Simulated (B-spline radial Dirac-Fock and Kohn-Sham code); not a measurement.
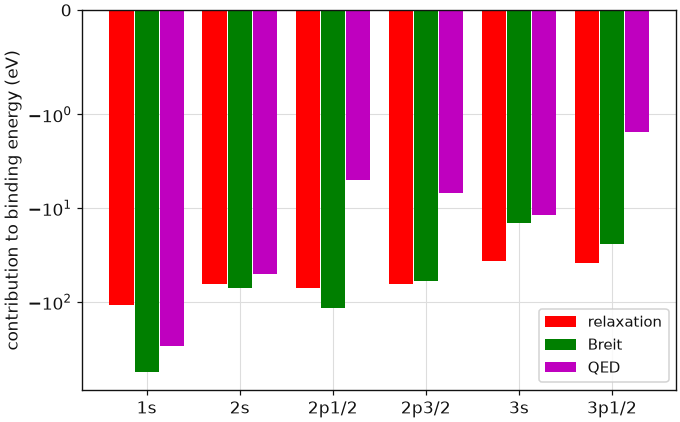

Bars give the relaxation, Breit and QED contributions (eV) to the binding energies of the deepest subshells, counted from the Koopmans value, on an axis that is logarithmic beyond ±1 eV. It refers to curium in charge state +3 (Cm³⁺) ([Rn] 5f6 7p1), which is not the ground configuration. Method: Dirac–Fock ΔSCF (average of configuration, Fermi nucleus, Breit and QED terms, no correlation) (computed with a B-spline radial code). Open shells are averaged over j.

For which subshell is the relaxation energy largest in size?

Answer. 1s, −109 eV.

Which correction is largest for 1s?

Answer. Breit, −557 eV.

How does the QED term of 2p1/2 compare with that of 1s?

Answer. −5.0 eV against −298 eV; the QED terms are weighted to the region near the nucleus, where s electrons have the most density.
